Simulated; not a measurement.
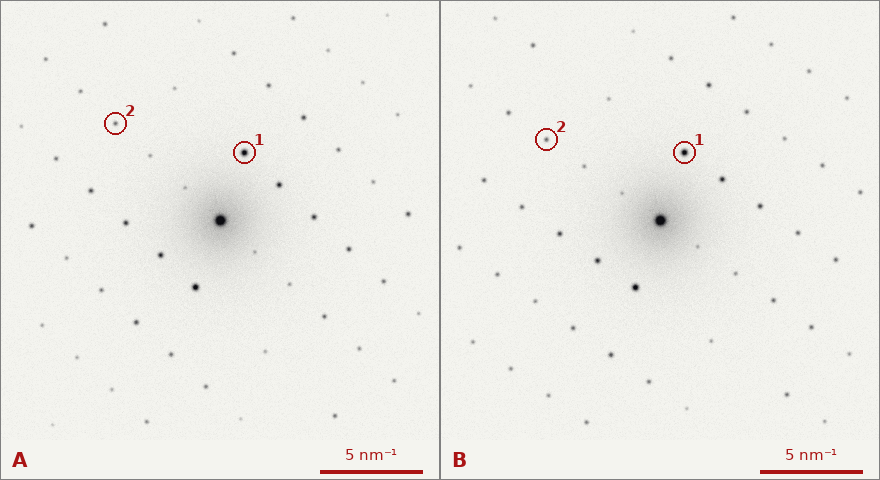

Kinematic electron diffraction patterns (300 kV, B = 0.5 Å², same scale) along [011] of the run's own cell, for the start and the end of one relaxation of LaCuSn3 with DFT, PAW plane waves, lda. k mesh 6×6×6. The start is a generated model structure, and the relaxation ends in the nearest stationary point of its symmetry, not necessarily the ground state. Spot 1 is -1 1 -1 and spot 2 is -3 0 0 in both.

Start structure:

```
CELL_PARAMETERS angstrom
0.00000 4.62230 0.00000
4.62230 0.00000 0.00000
2.31115 2.31115 -5.75921
ATOMIC_POSITIONS crystal
La 0.14860 0.14860 0.70280
Cu 0.51808 0.51808 0.96384
Sn 0.89842 0.39842 0.20316
Sn 0.39842 0.89842 0.20316
Sn 0.74440 0.74440 0.51120
```

### Which pattern belongs to the start structure, and which to the relaxed one?

A is the start: its cell gives d(1) = 2.843 Å, d(2) = 1.430 Å and an angle of 67.2°. B is the relaxed structure, with d(1) = 2.835 Å (-0.3 %), d(2) = 1.462 Å (+2.2 %) and 74.6°.

### Name reflections whose intensity changes strongly on relaxation.

4 0 0 goes from 3.5 to 8.3 % of the strongest spot; 2 -2 2 goes from 7.8 to 17 % of the strongest spot; 1 -2 2 goes from 16 to 9.1 % of the strongest spot.

### Summarise the relaxation behind the change.

The volume changed by -3.8 % to 23.67 Å³ an atom; with the mean shift removed, the atoms moved by up to 0.27 Å relative to the cell; the space group stayed I4mm (No. 107); the free energy fell by 110 meV an atom. Relaxed cell: a = 4.893 Å, b = 4.893 Å, c = 6.033 Å, α = 66.08°, β = 66.08°, γ = 90.00°.

Run time: the run behind this (5 atoms in its input) needed 1.7 min on 2 threads of Intel Xeon 6975P-C (Granite Rapids). Command: `dft run input.yaml --threads 2 --pin off --max-ram 3584MiB --backend cpu --events-out ev --progress --plain --runs-dir out`. The host was shared, so the time is rough. The program was a development build.
